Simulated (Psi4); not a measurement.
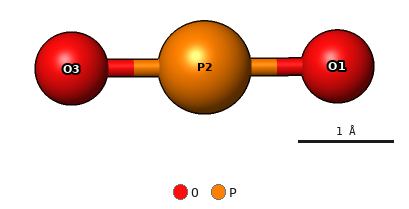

**Figure 1.** The structure (ball-and-stick view, seen on its broad side; atoms are numbered from 1 in the order of the input).

Run report: PO2 (charge +1), excited-state calculation

- system: PO2, charge +1, SMILES O=[P+]=O
- method: TDDFT (BHLYP)/6-31G*, RKS (Psi4 1.11)

The geometry comes from this level: GFN2-xTB.

Input (calc.inp)
```python
memory 1600 MB

molecule {
  1 1
  O      1.49721111     1.93867003     1.03591007
  P      0.00043464    -0.00039684     0.00064251
  O     -1.49764575    -1.93827319    -1.03655257
  units au
  symmetry c1
}

set basis 6-31G*
set reference rks
set puream true
set scf_type pk
set dft_radial_points 99
set dft_spherical_points 590
set save_jk true

from psi4.driver.procrouting.response.scf_response import tdscf_excitations
result, w = energy('bhhlyp', return_wfn=True)
states = tdscf_excitations(w, states=2, tda=False)
```

Run as:
```bash
psi4 -i calc.inp -o calc.out -n 1
```

What the program printed
```
Psi4 1.11 release

   => Loading Basis Set <=

    Name: 6-31G*
    Role: ORBITAL
    Keyword: BASIS

         ---------------------------------------------------------
                                   SCF
                              RKS Reference
                        1 Threads,   1525 MiB Core
         ---------------------------------------------------------

  ==> Geometry <==

    Molecular point group: c1
    Full point group: Cs

    Geometry (in Bohr), charge = 1, multiplicity = 1:

       Center              X                  Y                   Z               Mass
    ------------   -----------------  -----------------  -----------------  -----------------
         O           -1.763363461778     1.990849404593    -0.000000000000    15.994914619570
         P           -0.000586943817    -0.000310557839    -0.000000000000    30.973761998420
         O            1.764500064163    -1.990248016913     0.000000000000    15.994914619570

  Running in c1 symmetry.

  Rotational constants: A = 2371727.40417  B =      0.26603  C =      0.26603 [cm^-1]
  Rotational constants: A = 71102598820.30231  B =   7975.42712  C =   7975.42623 [MHz]
  Nuclear repulsion =  102.269077002923140

  Charge       = 1
  Multiplicity = 1
  Electrons    = 30
  Nalpha       = 15
  Nbeta        = 15

  ==> Algorithm <==

  SCF Algorithm Type is PK.
  DIIS enabled.
  MOM disabled.
  Fractional occupation disabled.
  Guess Type is SAD.
  Energy threshold   = 1.00e-06
  Density threshold  = 1.00e-06
  Integral threshold = 1.00e-12

  ==> Primary Basis <==

  Basis Set: 6-31G*
    Blend: 6-31G*
    Number of shells: 20
    Number of basis functions: 46
    Number of Cartesian functions: 49
    Spherical Harmonics?: true
    Max angular momentum: 2

  ==> DFT Potential <==

   => LibXC <=

    Version 7.1.2

   => Composite Functional: BHANDHLYP <=

    BHandHLYP Hyb-GGA Exchange-Correlation Functional

    Defined through Gaussian implementation.

    Deriv               =              1
    GGA                 =           TRUE
    Meta                =          FALSE

    Exchange Hybrid     =           TRUE
    MP2 Hybrid          =          FALSE

   => Exchange Functionals <=

    0.5000         Becke 88

   => Exact (HF) Exchange <=

    0.5000               HF

   => Correlation Functionals <=

    1.0000   Lee, Yang & Parr

   => LibXC Density Thresholds  <==

    XC_HYB_GGA_XC_BHANDHLYP:  1.00E-15

   => Molecular Quadrature <=

    Radial Scheme          =       TREUTLER
    Pruning Scheme         =           NONE
    Nuclear Scheme         =       TREUTLER

    Blocking Scheme        =         OCTREE
    BS radius alpha        =              1
    Pruning alpha          =              1
    Radial Points          =             99
    Spherical Points       =            590
    Total Points           =         166274
    Total Blocks           =           1288
    Max Points             =            256
    Max Functions          =             45
    Weights Tolerance      =       1.00E-15

  ==> Integral Setup <==

  Using in-core PK algorithm.
   Calculation information:
      Number of atoms:                   3
      Number of AO shells:              20
      Number of primitives:             57
      Number of atomic orbitals:        49
      Number of basis functions:        46

      Integral cutoff                 1.00e-12
      Number of threads:                 1

  Performing in-core PK
  Using 1169642 doubles for integral storage.
  We computed 21092 shell quartets total.
  Whereas there are 22155 unique shell quartets.

  ==> DiskJK: Disk-Based J/K Matrices <==

    J tasked:                  Yes
    K tasked:                  Yes
    wK tasked:                  No
    Memory [MiB]:              947
    Schwarz Cutoff:          1E-12

  Cached 100.0% of DFT collocation blocks in 0.192 [GiB].

  Minimum eigenvalue in the overlap matrix is 1.9648451429E-02.
  Reciprocal condition number of the overlap matrix is 5.9167965058E-03.
    Using symmetric orthogonalization.

  ==> Pre-Iterations <==

  SCF Guess: Superposition of Atomic Densities via on-the-fly atomic UHF (no occupation information).

   -------------------------
    Irrep   Nso     Nmo
   -------------------------
     A         46      46
   -------------------------
    Total      46      46
   -------------------------

  ==> Iterations <==

                        Total Energy        Delta E     RMS |[F,P]|

   @RKS iter SAD:  -491.39771491253174   -4.91398e+02   0.00000e+00
   @RKS iter   1:  -491.04609419191337    3.51621e-01   1.53633e-02 DIIS/ADIIS
   @RKS iter   2:  -490.70929779637908    3.36796e-01   2.54691e-02 DIIS/ADIIS
   @RKS iter   3:  -491.26348506495367   -5.54187e-01   1.18339e-03 DIIS/ADIIS
   @RKS iter   4:  -491.26463979181693   -1.15473e-03   7.02994e-05 DIIS
   @RKS iter   5:  -491.26464654990053   -6.75808e-06   2.88429e-05 DIIS
   @RKS iter   6:  -491.26464688029438   -3.30394e-07   2.60821e-05 DIIS
   @RKS iter   7:  -491.26464753584992   -6.55556e-07   2.16078e-06 DIIS
   @RKS iter   8:  -491.26464754844420   -1.25943e-08   2.80573e-07 DIIS
  Energy and wave function converged.

  ==> Post-Iterations <==

   Electrons on quadrature grid:
      Ntotal   =   30.0000000821 ; deviation = 8.205e-08

    Orbital Energies [Eh]
    ---------------------

    Doubly Occupied:

       1A    -78.686889     2A    -20.100028     3A    -20.099989
       4A     -7.420023     5A     -5.481606     6A     -5.481606
       7A     -5.479271     8A     -1.567184     9A     -1.515987
      10A     -0.943791    11A     -0.844787    12A     -0.844787
      13A     -0.843841    14A     -0.772079    15A     -0.772079

    Virtual:

      16A     -0.414223    17A     -0.306275    18A     -0.306275
      19A     -0.016892    20A      0.037346    21A      0.047185
      22A      0.047186    23A      0.325690    24A      0.325690
      25A      0.448890    26A      0.448893    27A      0.493626
      28A      0.599475    29A      0.690903    30A      0.691633
      31A      0.691641    32A      0.837670    33A      0.837670
      34A      1.055217    35A      1.347043    36A      1.397741
      37A      1.528512    38A      1.528512    39A      1.591739
      40A      1.591739    41A      1.661122    42A      1.661123
      43A      2.098943    44A      2.098943    45A      2.635886
      46A      2.644433

    Final Occupation by Irrep:
              A
    DOCC [    15 ]
    NA   [    15 ]
    NB   [    15 ]

  @RKS Final Energy:  -491.26464754844420

   => Energetics <=

    Nuclear Repulsion Energy =            102.2690770029231402
    One-Electron Energy =                -870.5435834517614921
    Two-Electron Energy =                 297.6650110625306525
    DFT Exchange-Correlation Energy =     -20.6551521621364955
    Empirical Dispersion Energy =           0.0000000000000000
    VV10 Nonlocal Energy =                  0.0000000000000000
    Total Energy =                       -491.2646475484442021

Computation Completed

Properties will be evaluated at   0.000000,   0.000000,   0.000000 [a0]

Properties computed using the SCF density matrix

 Multipole Moments:

 ------------------------------------------------------------------------------------
     Multipole            Electronic (a.u.)      Nuclear  (a.u.)        Total (a.u.)
 ------------------------------------------------------------------------------------

 L = 1.  Multiply by 2.5417464519 to convert [e a0] to [Debye]
 Dipole X            :         -0.0014458            0.0002887           -0.0011571
 Dipole Y            :         -0.0008308            0.0001527           -0.0006781
 Dipole Z            :          0.0000000            0.0000000            0.0000000
 Magnitude           :                                                    0.0013412

 ------------------------------------------------------------------------------------

	total time  =          2 seconds =       0.03 minutes

******************************************************************************************
**********                               WARNING                                **********
**********       The names of excited state variables changed between 1.5       **********
**********     and 1.6. For a quick solution, remove the symmetry specifier     **********
**********   from the variable name. For full details, see 'Notes on Psivars'   **********
**********                        in the documentation.                         **********
******************************************************************************************

         ---------------------------------------------------------
                         TDSCF excitation energies
         ---------------------------------------------------------

  ==> Options <==

     Residual threshold  : 1.0000e-04
     Initial guess       : denominators
     Reference           : RHF
     Solver type         : RPA (Hamiltonian)

  ==> Requested Excitations <==

      2 singlet states with A symmetry

  ==> Seeking the lowest 2 singlet states with A symmetry

                        Generalized Hamiltonian Solver

  ==> Options <==

    Max number of iterations        = 60
    Eigenvector tolerance           = 1.0000e-04
    Max number of expansion vectors = 400

  => Iterations <=
                              Max[D[value]]     Max[|R|]   # vectors
  HamiltonianSolver iter   1:   1.84576e-01  1.53462e-01      8
  HamiltonianSolver iter   2:   7.23672e-03  2.86417e-02     12
  HamiltonianSolver iter   3:   1.38830e-04  2.29892e-03     16
  HamiltonianSolver iter   4:   9.34218e-07  1.62778e-04     20
  HamiltonianSolver iter   5:   3.18215e-09  1.38619e-05     24      Converged

******************************************************************************************
**********                               WARNING                                **********
**********  Length-gauge rotatory strengths are **NOT** gauge-origin invariant  **********
******************************************************************************************

                                    Excitation Energy         Total Energy        Oscillator Strength             Rotatory Strength
     #   Sym: GS->ES (Trans)        au              eV              au          au (length)    au (velocity)    au (length)    au (velocity)
    ---- -------------------- --------------- --------------- --------------- --------------- --------------- --------------- ---------------
     1        A->A (1 A)       0.17720         4.82185        -491.08745       0.0000          0.0000          0.0000          0.0000
     2        A->A (1 A)       0.17720         4.82185        -491.08745       0.0000          0.0000          0.0000          0.0000

Contributing excitations and de-excitations
Only contributions with abs(coeff) > 1.00e-01 will be printed:

Excited State    1 (1 A):   0.17720 au   257.13 nm f = 0.0000
  Sums of squares: Xssq =  1.004611e+00; Yssq =  4.611143e-03; Xssq - Yssq =  1.000000e+00
     14a  ->  16a     0.998465 (99.693%)

Excited State    2 (1 A):   0.17720 au   257.13 nm f = 0.0000
  Sums of squares: Xssq =  1.004611e+00; Yssq =  4.611141e-03; Xssq - Yssq =  1.000000e+00
     15a  ->  16a     0.998465 (99.693%)

******************************************************************************************
**********                               WARNING                                **********
**********       The names of excited state variables changed between 1.5       **********
**********     and 1.6. For a quick solution, remove the symmetry specifier     **********
**********   from the variable name. For full details, see 'Notes on Psivars'   **********
**********                        in the documentation.                         **********
******************************************************************************************

    Psi4 run time: 0:00:05.88
```

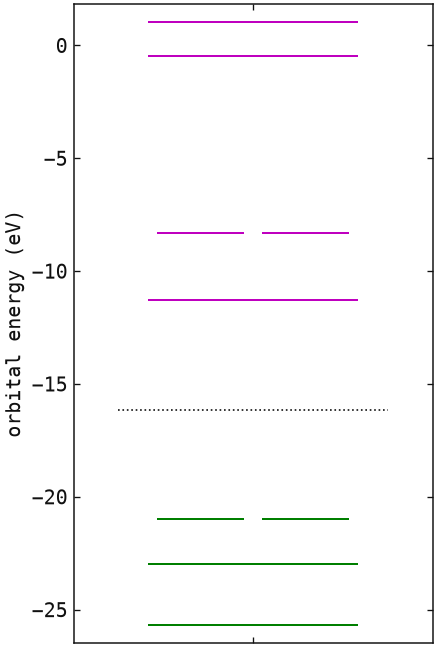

**Figure 2.** Orbital energies near the frontier; the dotted line parts filled from empty levels, and levels within 0.02 eV of each other stand side by side. Highest filled −21.01 eV, lowest empty −11.27 eV, 9.74 eV apart.

Results in brief

```tsv
quantity	value
outcome	converged
total energy	−491.264648 hartree
basis functions	46
HOMO	−21.01 eV
LUMO	−11.27 eV
lowest excitation	4.82 eV
hardware	1 thread of Intel Xeon (Sapphire Rapids), 16 GiB of memory available, shared host
wall time	6.9 s
peak memory	0.42 GiB
```
